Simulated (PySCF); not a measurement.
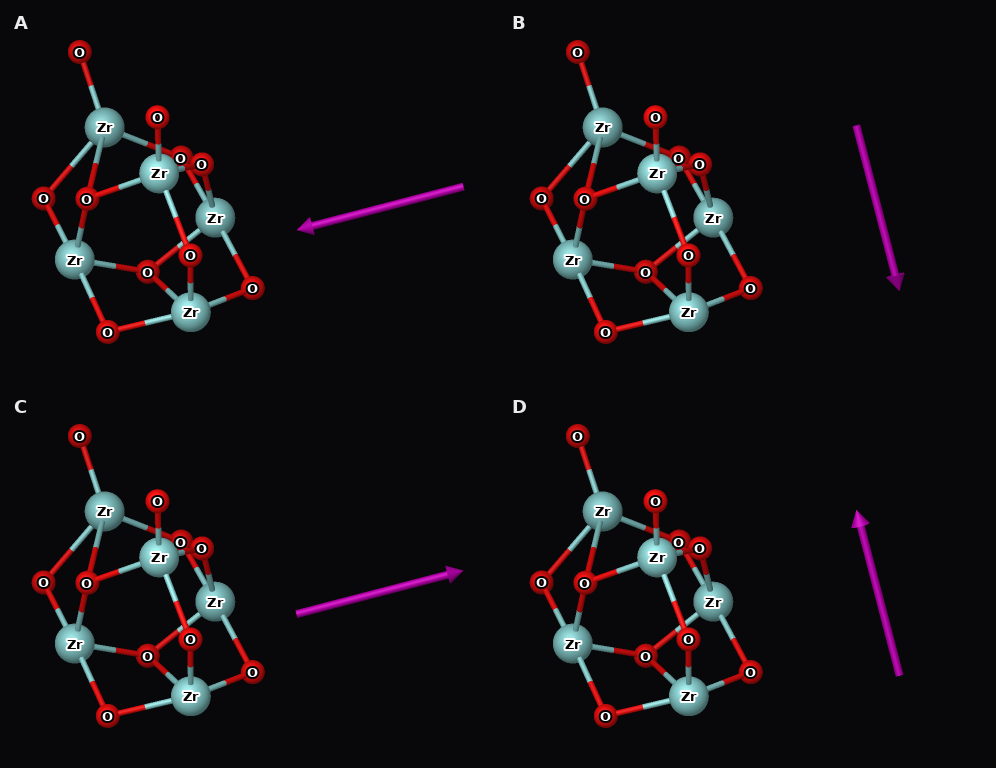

The same molecule four times, each with an arrow. Charge 0, singlet. The geometry was computed by an optimisation with GFN2-xTB. No frequency run is at hand to confirm it as a minimum. Level of theory: KT2/pcSseg-1 (def2-SVP on Zr), gas phase, core potentials on Zr (PySCF 2.14.0).

Which arrow points along the dipole moment, from the negative to the positive end?

Answer. B. The dipole moment is 12.01 D.

The geometry is semi-empirical. Around Zr such bond lengths and angles can be off by a tenth of an ångström or more and by several degrees, and values that hang on the shape move with them.

Run time: the KT2/pcSseg-1 Zr:def2-SVP NMR shielding run behind this (15 atoms in its input) took 74 s of wall time on one thread of Intel Xeon Platinum 8259CL, with a peak memory of 0.67 GiB. The host was shared, so the time is rough.
